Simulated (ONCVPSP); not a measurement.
# Oxygen: generating and testing an ONCV potential

Do these settings give a usable potential? It is generated, then checked for transferability, scattering, ghosts and hardness.

Method: ONCVPSP 4.0.1, PBE, scalar-relativistic.

## 1. The design

The settings as typed:

* element: oxygen (O, Z = 8)
* type: optimised norm-conserving Vanderbilt (ONCV)
* frozen core: [He]
* valence charge: 6
* reference configuration: 2s2 2p3 (charge +1)
* partial waves: 2s: rc 0.70 bohr, ncon 4, nbas 7, qcut 7.9 1/bohr, 2 projectors, debl 1.3 Ha; 2p: rc 1.35 bohr, ncon 4, nbas 9, qcut 12.9 1/bohr, 2 projectors, debl 2.9 Ha; d scattering state at 0.29 Ha: rc 1.40 bohr, ncon 4, nbas 7, qcut 7.7 1/bohr, 2 projectors, debl 2.9 Ha
* local potential: polynomial inside 0.70 bohr (lpopt 5, dvloc0 0 Ha)
* core correction: Teter function, fcfact 3.75, rcfact 1.1

An earlier all-electron run gives the scale for the radii.

All-electron outer shells of the reference configuration (PBE, scalar-relativistic, ld1.x):

```csv
shell,level (eV),outermost node (bohr),outermost maximum (bohr)
1s,-533.57,–,0.13
2s,-39.66,0.28,0.86
2p,-24.45,–,0.79
```

## 2. Generation

O.dat reads:

```
# ATOM AND REFERENCE CONFIGURATION
# atsym  z   nc   nv     iexc    psfile
  O 8.00    1    2        4      upf
#
#   n    l    f
    1    0    2.00
    2    0    2.00
    2    1    3.00
#
# PSEUDOPOTENTIAL AND OPTIMIZATION
# lmax
    2
#
#   l,   rc,      ep,       ncon, nbas, qcut
    0    0.70    0.00    4    7    7.90
    1    1.35    0.00    4    9   12.90
    2    1.40    0.29    4    7    7.70
#
# LOCAL POTENTIAL
# lloc, lpopt,  rc(5),   dvloc0
    4    5    0.70    0.00
#
# VANDERBILT-KLEINMAN-BYLANDER PROJECTORs
# l, nproj, debl
    0    2    1.30
    1    2    2.90
    2    2    2.90
#
# MODEL CORE CHARGE
# icmod, fcfact, rcfact
    3    3.75    1.10
#
# LOG DERIVATIVE ANALYSIS
# epsh1, epsh2, depsh
   -3.00    5.00    0.02
#
# OUTPUT GRID
# rlmax, drl
    6.00    0.01
#
# TEST CONFIGURATIONS
# ncnf
    4
# nvcnf
#   n    l    f
    2
    2    0    2.00
    2    1    4.00
#
    2
    2    0    2.00
    2    1    2.00
#
    2
    2    0    2.00
    2    1    1.00
#
    2
    2    0    2.00
    2    1    3.50
#
```

Run with:

```
$ oncvpsp.x < O.dat > O.out
```

What the program wrote to O.out (without the consistency checks and plot data):

```text
ONCVPSP  (Optimized Norm-Conservinng Vanderbilt PSeudopotential)
scalar-relativistic version 4.0.1

#   n    l    f        energy (Ha)
    1    0    2.00    -1.9608191E+01
    2    0    2.00    -1.4576146E+00
    2    1    3.00    -8.9851879E-01

Reference configufation results
  iterations    21
  all-electron total energy (Ha)   -7.43980121D+01

Begin loop to  construct optimized pseudo wave functions
and semi-local pseudopoentials for all angular momenta

WARNING wellstate: negative energy specified for n= 3 l=  0
WARNING scattering state with energy  0.25000000
WARNING will be used for the first projector

   Wellstate for l =  0  n =  3
     eigenvalue =   0.2500
     asymptotic potential =   0.7500
     half-point radius =  2.5236

Calculating optimized projector #   1

 for l=   0

    Fraction of norm inside rc  0.203361
    Optimizing pswf for qcut=   7.89 a_B^-1,  ecut=  31.16 Ha
    Residual kinetic energy error=  6.42D-03 Ha

    Energy error per electron        Cutoff
         Ha          eV             Ha
         0.01000     0.27211       28.70
         0.00100     0.02721       72.69
         0.00010     0.00272      180.54
         0.00001     0.00027      223.29

Calculating optimized projector #   2

 for l=   0

    Fraction of norm inside rc  0.043153
    Optimizing pswf for qcut=   7.89 a_B^-1,  ecut=  31.16 Ha
    Residual kinetic energy error=  2.45D-03 Ha

    Energy error per electron        Cutoff
         Ha          eV             Ha
         0.01000     0.27211       20.83
         0.00100     0.02721       66.47
         0.00010     0.00272      295.81
         0.00001     0.00027      358.29

   Wellstate for l =  1  n =  4
     eigenvalue =   2.0015
     asymptotic potential =   2.5015
     half-point radius =  2.9427

Calculating optimized projector #   1

 for l=   1

    Fraction of norm inside rc  0.721759
    Optimizing pswf for qcut=  12.92 a_B^-1,  ecut=  83.40 Ha
    Residual kinetic energy error=  1.17D-09 Ha

    Energy error per electron        Cutoff
         Ha          eV             Ha
         0.01000     0.27211       33.25
         0.00100     0.02721       44.53
         0.00010     0.00272       54.11
         0.00001     0.00027       62.14

Calculating optimized projector #   2

 for l=   1

    Fraction of norm inside rc  0.087264
    Optimizing pswf for qcut=  12.92 a_B^-1,  ecut=  83.40 Ha
    Residual kinetic energy error=  6.57D-09 Ha

    Energy error per electron        Cutoff
         Ha          eV             Ha
         0.01000     0.27211       32.22
         0.00100     0.02721       45.08
         0.00010     0.00272       55.76
         0.00001     0.00027       64.62

   Wellstate for l =  2  n =  3
     eigenvalue =   0.2900
     asymptotic potential =   0.7900
     half-point radius =  3.6195

   Wellstate for l =  2  n =  5
     eigenvalue =   3.1900
     asymptotic potential =   3.6900
     half-point radius =  3.2708

Calculating optimized projector #   1

 for l=   2

    Fraction of norm inside rc  0.052538
    Optimizing pswf for qcut=   7.71 a_B^-1,  ecut=  29.71 Ha
    Residual kinetic energy error=  5.07D-06 Ha

    Energy error per electron        Cutoff
         Ha          eV             Ha
         0.01000     0.27211        5.95
         0.00100     0.02721       13.35
         0.00010     0.00272       21.18
         0.00001     0.00027       27.68

Calculating optimized projector #   2

 for l=   2

    Fraction of norm inside rc  0.124279
    Optimizing pswf for qcut=   7.71 a_B^-1,  ecut=  29.71 Ha
    Residual kinetic energy error=  1.88D-04 Ha

    Energy error per electron        Cutoff
         Ha          eV             Ha
         0.01000     0.27211       16.18
         0.00100     0.02721       24.41
         0.00010     0.00272       31.77
         0.00001     0.00027       63.17

Construct Vanderbilt / Kleinmman-Bylander projectors

B matrix Hermiticity error, ll=   0
   1   2    8.1282E-05

  Orthonormal projector coefficients  1.3184E+02  8.8644E+00

B matrix Hermiticity error, ll=   1
   1   2   -1.2814E-04

  Orthonormal projector coefficients -3.2061E+00 -9.0470E-01

B matrix Hermiticity error, ll=   2
   1   2   -4.1472E-05

  Orthonormal projector coefficients -4.4107E+00 -1.9654E+00

Model core correction analysis
  based on d2Exc/dn_idn_j

d2excae - all-electron derivatives

   -6.156343D-02   -5.487376D-02
   -5.487677D-02   -5.462991D-02

d2excps - pseudofunction derivatives with no core correction

   -5.997432D-02   -5.751695D-02
   -5.751767D-02   -5.803991D-02

rms 2nd derivative error    2.651137E-03

rmatch, rhocmatch    0.3828   10.7356

Teter function model core charge with specified parameters

d2excps - pseudofunction derivatives with core correction

   -6.005325D-02   -5.771400D-02
   -5.771482D-02   -5.863986D-02

rms 2nd derivative error    2.936059E-03

Pseudoatom total energy  -15.162718

Diagnostic tests using Vanderbilt-Kleinman-Bylander pseudopotentials
  1 or more projectors used as specified by nproj input data

   l    rcore       rmatch      e in        delta e   norm test  slope test

   0   0.7004018   0.7216675  -1.4576146  -0.0000117   1.0000554   1.0000225
   0   0.7004018   0.7216675   0.2500000   0.0000600   1.0002506   1.0002506

   1   1.3524621   1.3935258  -0.8985188  -0.0000054   1.0000382   1.0000527
   1   1.3524621   1.3935258   2.0014812   0.0000345   1.0001225   1.0001225

   2   1.4018870   1.4444513   0.2900000   0.0000134   1.0000479   1.0000479
   2   1.4018870   1.4444513   3.1900000   0.0000041   1.0002030   1.0002030

 Testing for bound ghosts
   n   l    E NL Schr. Eq   E Basis Diag.   E Cutoff

   1   0       -1.457626       -1.304510    379.03

   2   1       -0.898524       -0.896277    215.81

   3   2       -0.066367        0.296573    129.79

 Testing for highly-localized positive-energy ghosts
       l    <radius>/rc     E Basis Diag.   E Cutoff

       0        0.486760      405.460749    379.03  WARNING - GHOST(+)

Test configuration 0

   n   l     f        eae           eps        diff
   1   0  2.0000  -19.60819054
   2   0  2.0000   -1.45761465   -1.45762631   -1.17D-05
   2   1  3.0000   -0.89851879   -0.89852422   -5.43D-06

    Total energies and differences
      AE_ref= -7.43980121D+01  AE_tst= -7.43980121D+01  dif=  0.00D+00
      PS_ref= -1.51627175D+01  PS_tst= -1.51627175D+01  dif=  2.13D-14
      PSP excitation error= -2.13D-14

Test configuration 1

   n   l     f        eae           eps        diff
   1   0  2.0000  -18.91476935
   2   0  2.0000   -0.88057190   -0.88004157    5.30D-04
   2   1  4.0000   -0.33186936   -0.33226172   -3.92D-04

    Total energies and differences
      AE_ref= -7.43980121D+01  AE_tst= -7.50018258D+01  dif= -6.04D-01
      PS_ref= -1.51627175D+01  PS_tst= -1.57669023D+01  dif= -6.04D-01
      PSP excitation error=  3.71D-04

Test configuration 2

   n   l     f        eae           eps        diff
   1   0  2.0000  -20.49678569
   2   0  2.0000   -2.14418580   -2.14343591    7.50D-04
   2   1  2.0000   -1.58911092   -1.58554529    3.57D-03

    Total energies and differences
      AE_ref= -7.43980121D+01  AE_tst= -7.31637494D+01  dif=  1.23D+00
      PS_ref= -1.51627175D+01  PS_tst= -1.39297801D+01  dif=  1.23D+00
      PSP excitation error=  1.33D-03

Test configuration 3

   n   l     f        eae           eps        diff
   1   0  2.0000  -21.56493167
   2   0  2.0000   -2.92121457   -2.91576271    5.45D-03
   2   1  1.0000   -2.38713604   -2.37217432    1.50D-02

    Total energies and differences
      AE_ref= -7.43980121D+01  AE_tst= -7.11841145D+01  dif=  3.21D+00
      PS_ref= -1.51627175D+01  PS_tst= -1.19584054D+01  dif=  3.20D+00
      PSP excitation error=  9.59D-03

Test configuration 4

   n   l     f        eae           eps        diff
   1   0  2.0000  -19.23557616
   2   0  2.0000   -1.15363347   -1.15343543    1.98D-04
   2   1  3.5000   -0.59818768   -0.59860055   -4.13D-04

    Total energies and differences
      AE_ref= -7.43980121D+01  AE_tst= -7.47708363D+01  dif= -3.73D-01
      PS_ref= -1.51627175D+01  PS_tst= -1.55356867D+01  dif= -3.73D-01
      PSP excitation error=  1.45D-04
```

Wall time 2.2 s (1 thread, shared host).

The projector energies used in the s channel were -1.458, 0.250 Ha; the program set a typed value aside.

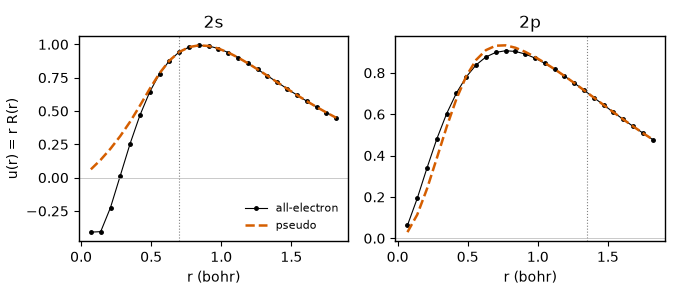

All-electron and pseudo partial waves (2s, 2p), with the matching radii dotted. The curves join 26 sampled radii.

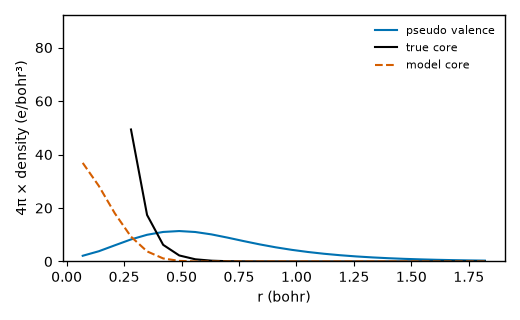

Valence density, true core and model core. The true core is left out near the nucleus, where the program caps it.

## 3. Transferability, from the output's test configurations

The tests as a table, with energies relative to 2s2 2p3.

```csv
valence configuration,charge,ΔE all-electron (eV),error AE − PS (meV)
2s2 2p4,0,-16.431,+10
2s2 2p2,+2,33.586,+36
2s2 2p1,+3,87.455,+261
2s2 2p3.5,+0.5,-10.145,+3.9
```

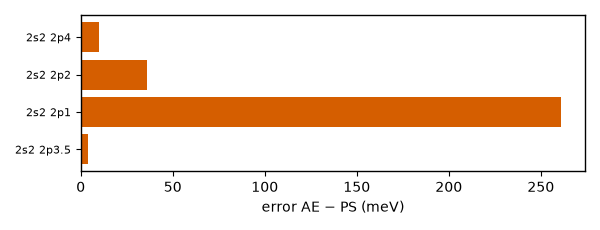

Error of the potential in each test configuration.

## 4. Scattering by logarithmic derivatives

Taken from the files of the generation run. The phase is arctan(r·R′/R) of the radial function R, unwrapped, with energies in Ha. A pole is an energy at which the radial function vanishes at the test radius. The pseudo phase is shifted by a multiple of π to meet the all-electron one at the reference energy. Levels narrower than the energy grid can be missing from the poles. The last column is the largest difference on the grid between −0.5 and +0.5 Ha.

| channel | radius (bohr) | reference (Ha) | poles AE | poles PS | window around the reference with phases within 0.05 rad (Ha) | largest difference near zero (rad) |
| --- | --- | --- | --- | --- | --- | --- |
| s | 0.71 | -1.46 | none | none | the whole range | 0.000 |
| p | 1.37 | -0.90 | 0.12 | 0.12 | the whole range | 0.000 |
| d | 1.42 | 0.29 | 4.77 | 4.77 | the whole range | 0.000 |

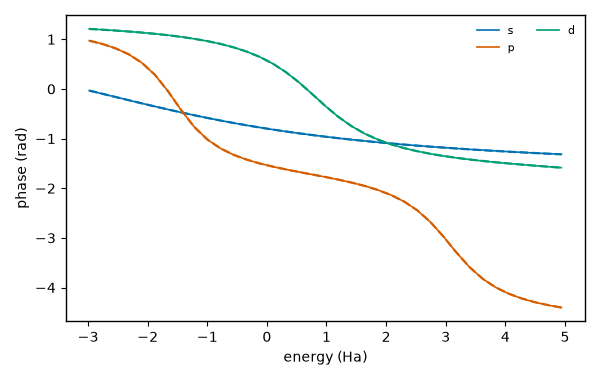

All-electron (solid) and pseudo (dashed) phases against energy.

## 5. Plane-wave cutoff and ghosts

From the same output: the cutoffs (Ha) at which the residual kinetic energy of the hardest occupied pseudo-wave falls to 1 and 0.1 mHa per electron are 73 Ha and 181 Ha.

The program's own ghost test: no bound ghost flagged; GHOST(+) flagged for s at 11033.1 eV.

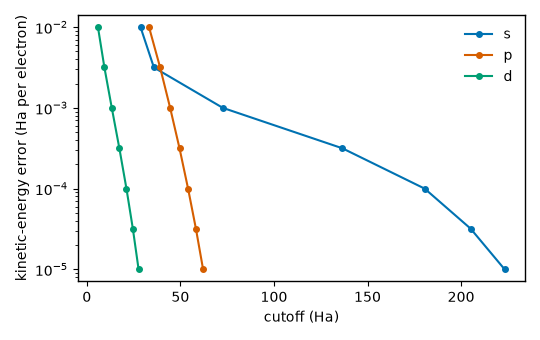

Convergence profile of the first projector's wave in each channel.

## 6. What came out

```
                                                quantity                                                         value
  cutoffs for 1 and 0.1 mHa per electron, occupied waves                                              73 Ha and 181 Ha
                                            bound ghosts                                                    none found
                                          GHOST(+) flags  none at low energy (1 near or above the test basis's cutoff)
                            largest test error (AE − PS)                                         +261 meV, for 2s2 2p1
largest phase difference near zero energy, channels read                                                     0.000 rad
 rms error of d²Exc/dn², without and with the model core                                             2.65 and 2.94 mHa
                 projector energies reset by the program                                           s: -1.458, 0.250 Ha
```

What this shows: By total energies transferability is fair for so large an energy: the largest error is 261 meV on 87.5 eV, for 2s2 2p1. That test lies far up in energy; among those under 40 eV, nearer to bonding, the largest error is 36 meV. By its cutoff, 73 Ha for the looser tolerance, it is very hard. At the looser tolerance the 2s wave is the slowest; 2p needs 45 Ha. It is free of bound ghosts as far as tested. Near zero energy the phases of the channels with partial waves agree within 0.001 rad.
